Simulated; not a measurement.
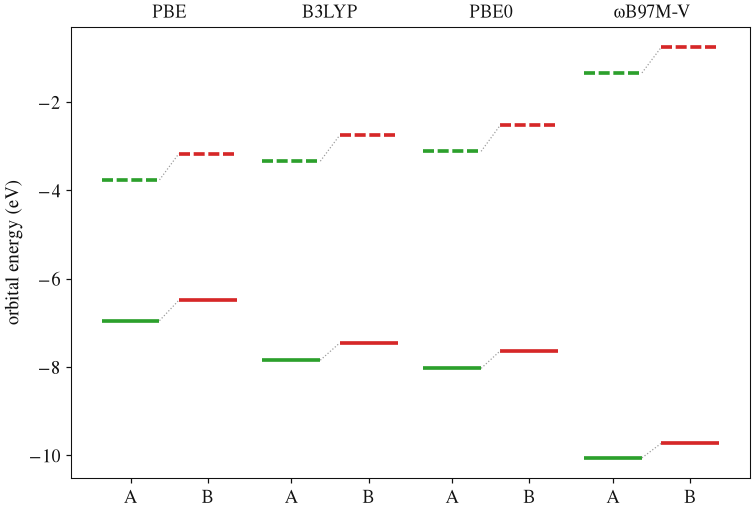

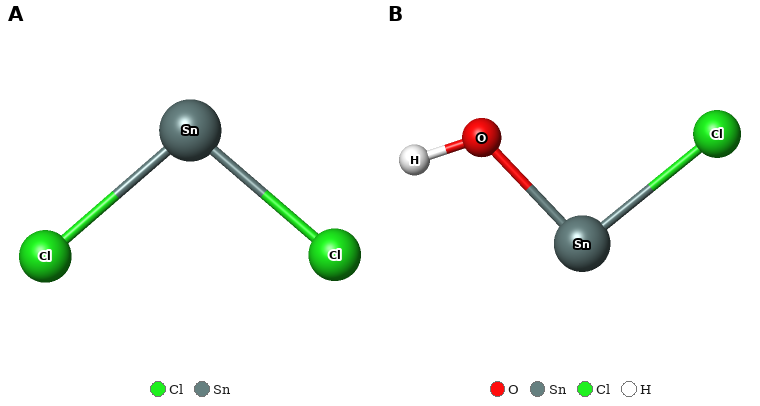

One change: A, SnCl₂ (SMILES [Cl][Sn][Cl]), becomes B, SnHOCl (SMILES [OH][Sn][Cl]). Cl on Sn is replaced by OH. HOMO (solid) and LUMO (dashed) computed in def2-TZVPP at PBE0-D4/def2-TZVP geometries, both minima by their frequencies, gas phase.

Q: What does the change do to HOMO and LUMO?

A: PBE: the HOMO rises by 0.46 eV, the LUMO rises by 0.59 eV, and the separation goes from 3.19 to 3.32 eV. B3LYP: the HOMO rises by 0.39 eV, the LUMO rises by 0.59 eV, and the separation goes from 4.51 to 4.70 eV. PBE0: the HOMO rises by 0.40 eV, the LUMO rises by 0.60 eV, and the separation goes from 4.91 to 5.11 eV. ωB97M-V: the HOMO rises by 0.33 eV, the LUMO rises by 0.58 eV, and the separation goes from 8.72 to 8.97 eV.

Q: Do the functionals agree on the effect?

A: They agree on the direction for both levels; the HOMO shift lies between 0.33 and 0.46 eV and the LUMO shift between 0.58 and 0.60 eV, while the separations themselves differ by up to 5.6 eV between functionals.

Caveats: core potentials past krypton; spin-orbit coupling is left out, and with Sn it can shift these values.
